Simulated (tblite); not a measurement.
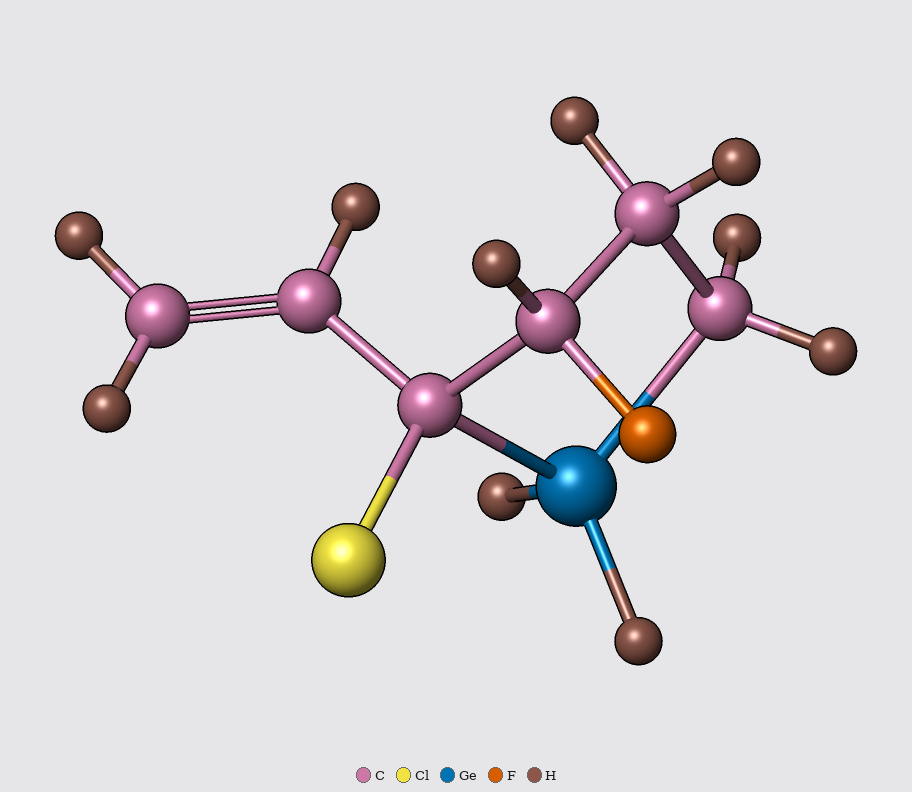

(Drawn from a calculation with tblite.)

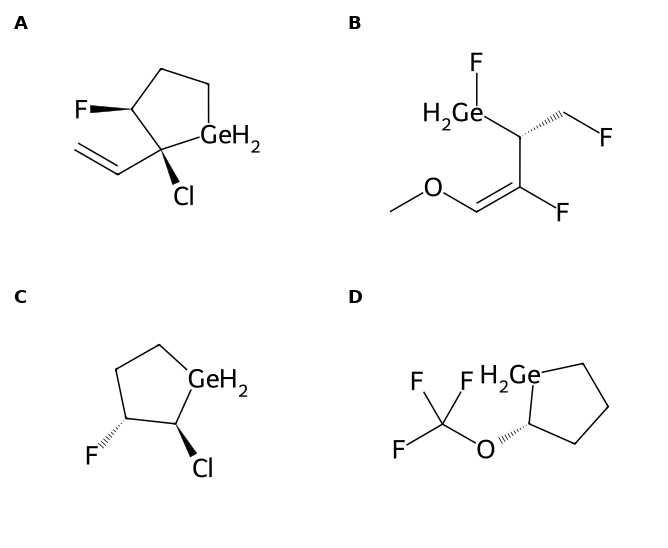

Question: Which structural formula matches the 3D model?

Answer: A, `C=C[C@@]1(Cl)[GeH2][CH2]C[C@@H]1F`.

Time and hardware: 4 timed runs behind this (inputs of 15 to 19 atoms) needed 1.2 to 3 s of wall time each, on one thread of Intel Xeon at 2.5 GHz or Intel Xeon at 2.7 GHz. The hosts were shared, so the times are rough.
